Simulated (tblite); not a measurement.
# C6H8BGeNO: the cost of one run

Programs: PySCF 2.14.0 with density-fitted response routines of our own, and tblite 0.8.0. All values are computed, except where a source is named. Atoms count from 0 throughout.

### Step 1. The starting structure

18 atoms, charge 0, multiplicity 1; geometry from: distance geometry. This is the first candidate.

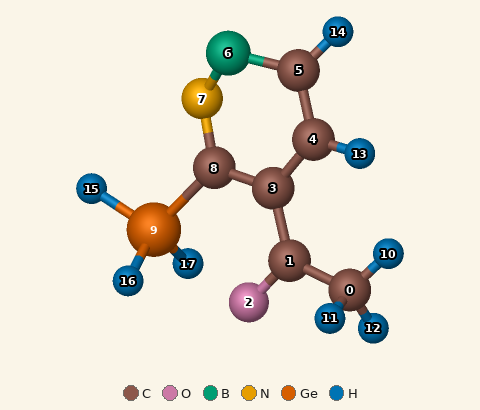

The starting geometry (carbon brown, oxygen pink, boron teal, nitrogen amber, germanium orange, hydrogen blue), atoms numbered.

### Step 2. GFN2-xTB relaxation, isomer A, conformer 1

What the job is given:

```
{"job": {"xc": "GFN2-xTB", "basis": "xTB", "kind": "relax"}, "charge": 0, "multiplicity": 1}
C      2.326400    -1.036700    -0.162600
C      0.845700    -0.943900    -0.045400
O      0.191400    -2.037900     0.041600
C      0.095800     0.299300     0.003000
C      0.724000     1.532500    -0.053800
C      0.016400     2.718700    -0.020200
B     -1.249100     2.678900     0.636000
N     -1.929800     1.456800     0.175200
C     -1.292100     0.242500     0.134300
Ge    -2.275900    -1.388500     0.246100
H      2.830300    -0.121800    -0.435900
H      2.701000    -1.421200     0.799900
H      2.561300    -1.805800    -0.909300
H      1.805400     1.617000    -0.158500
H      0.413500     3.631700    -0.455500
H     -3.775000    -1.050000     0.498300
H     -1.751600    -2.177000     1.439100
H     -2.246400    -2.188300    -1.106500
```

Run with:

```bash
$ OMP_NUM_THREADS=1 python ens_run.py task.json out
```

This one command runs the whole study; its stages follow in the order run.

**Question.** How long does this first job take on 1 thread of Intel Xeon at 2.50GHz, shared host?

About 3.6 s.
